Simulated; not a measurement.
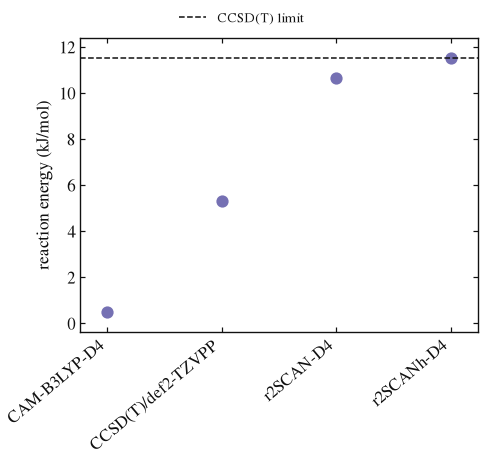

Electronic reaction energy of Si₂H₅Br ([SiH3][SiH2]Br) + CH₄O (CO) → CH₈OSi₂ (CO[SiH2][SiH3]) + HBr (Br) (SMILES in brackets) at several levels (functionals in def2-TZVPP unless a basis is named), isolated molecules at PBE0-D4 triple-zeta geometries, minima by their frequencies, no zero-point or thermal terms. The line is frozen-core CCSD(T) at the basis limit (MP2 extrapolated from triple and quadruple zeta, plus CCSD(T) less MP2 in a smaller set). The distance of CCSD(T)/def2-TZVPP to the limit includes basis error. The limit lies 6.2 kJ/mol from CCSD(T)/def2-TZVPP, so the line itself is uncertain by a part of that.

Question: What do zero-point energy and temperature add?

Answer: Zero-point change −10.9 kJ/mol; at 298.15 K and 1 bar the CCSD(T) limit plus thermal terms gives an enthalpy of reaction of 2.7 and a free energy of 6.6 kJ/mol (harmonic PBE0-D4 modes, ideal gas).

Question: What range do the values span, the line included?

Answer: From 0.5 kJ/mol (CAM-B3LYP-D4) to 11.5 kJ/mol (r2SCANh-D4).

Known limits of this run: no scalar relativity up to krypton; outer-core shells are correlated without core-valence functions, which makes the correlated values less sure; one conformer of each flexible molecule.
